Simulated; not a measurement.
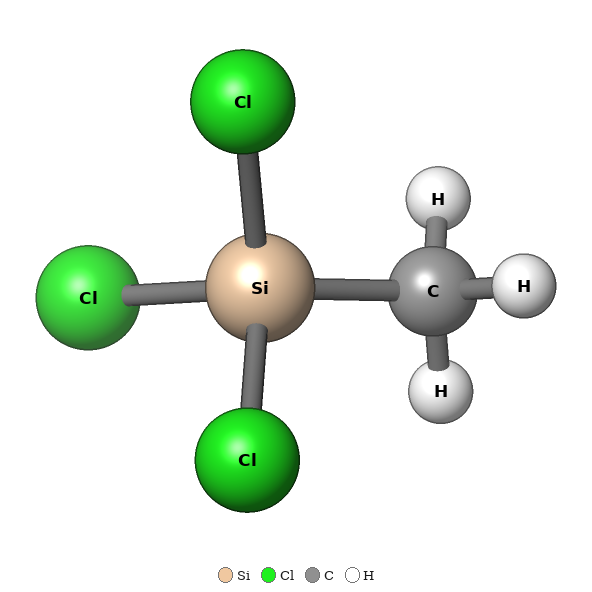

A ball-and-stick model of a molecule.

The geometry was computed by an optimisation with PBE0-D4/def2-TZVP.

Describe the molecule.

Formula CH3Cl3Si. This geometry has C3v symmetry. Coordination: 1 Si tetrahedral; 1 C tetrahedral.

More results for the same structure follow; atom numbers are the same in all pictures, views and colours differ.

### Shape

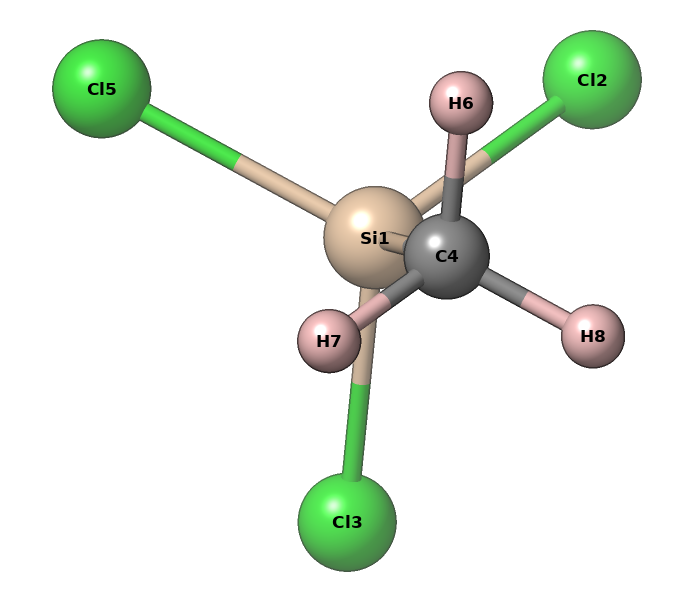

Si1 lies behind C4. The molecule seen a little off the C4–Si1 bond, C4 in front. Atoms fade into the background with distance from the viewer.

> What is the torsion angle H6–C4–Si1–Cl2? The sign is positive where the front bond must turn clockwise to cover the back bond.

60°, synclinal (gauche). The bonds about C4–Si1 are staggered.

### Thermal motion

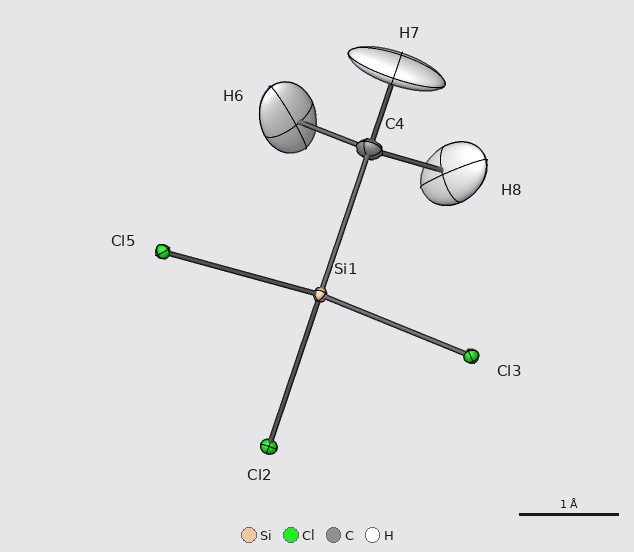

Displacement ellipsoids at the 50 % level, from the internal vibrations of the free molecule (harmonic, no overall translation or rotation; no half-axis is drawn under 0.075 Å). Vibrations computed with RKS PBE0-D4/def2-TZVP. Temperature: 298 K.

> Which atom moves most?

H6, H7, H8, with U_eq = 0.0526 Å².

> Does H7 move more along its bond or across it?

Across it: the root-mean-square amplitude is 0.111 Å along the bond and up to 0.332 Å across, since bending and torsion are softer than stretching.

List U_eq and the three principal root-mean-square amplitudes for each kind of atom.

```
         atom  U_eq (Å²)   rms amplitudes (Å)
          Si1     0.0017  0.040, 0.040, 0.043
Cl2, Cl3, Cl5     0.0023  0.037, 0.050, 0.056
           C4     0.0063  0.056, 0.089, 0.089
   H6, H7, H8     0.0525  0.098, 0.194, 0.332
```

### Charges

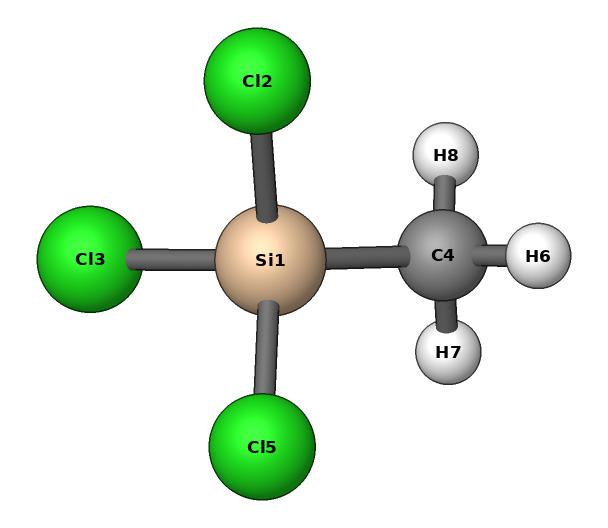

The questions are on Mulliken charges. Level of theory: RKS PBE0-D4/def2-TZVP.

> Which atom carries the highest charge (most positive or least negative)?

Si1 (0.62 e).

> And the lowest?

C4 (−0.48 e).

List the Mulliken charges.

```
atom  value (e)
 Si1       0.62
 Cl2      −0.20
 Cl3      −0.20
  C4      −0.48
 Cl5      −0.20
  H6       0.16
  H7       0.16
  H8       0.16
```

### Dipole moment

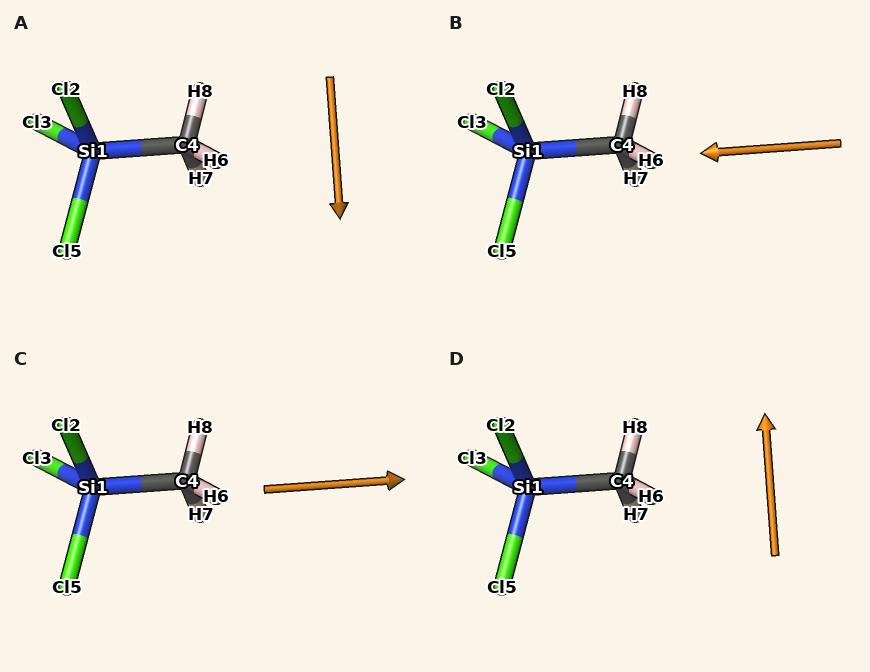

The same molecule four times, each with an arrow. Level of theory: RKS PBE0-D4/def2-TZVP.

> Which arrow points along the dipole moment, from the negative to the positive end?

C. The dipole moment is 1.96 D; it points from the side of Cl2, Cl3, Cl5 to the side of H6, H7, H8 (the outermost atoms at the two ends).

Mulliken values depend strongly on the basis set and can even reverse the polarity of a bond.

Wall times with 8 atoms in the input: PBE0-D4/def2-TZVP relaxation, 9.5 s; PBE0-D4/def2-TZVP vibrational analysis, 40 s. They ran on one NVIDIA H100 GPU, with 4 threads of AMD EPYC 7R13. Launch command: `dft run in.yaml --threads 4 --pin off --events-out ev --progress --plain --max-ram 66560MiB --backend cuda --devices 0, --max-vram 37GiB`. The times give a sense of scale, and aren't a controlled comparison. The hosts and some GPUs were shared, so the times are rough. The program was a development build.
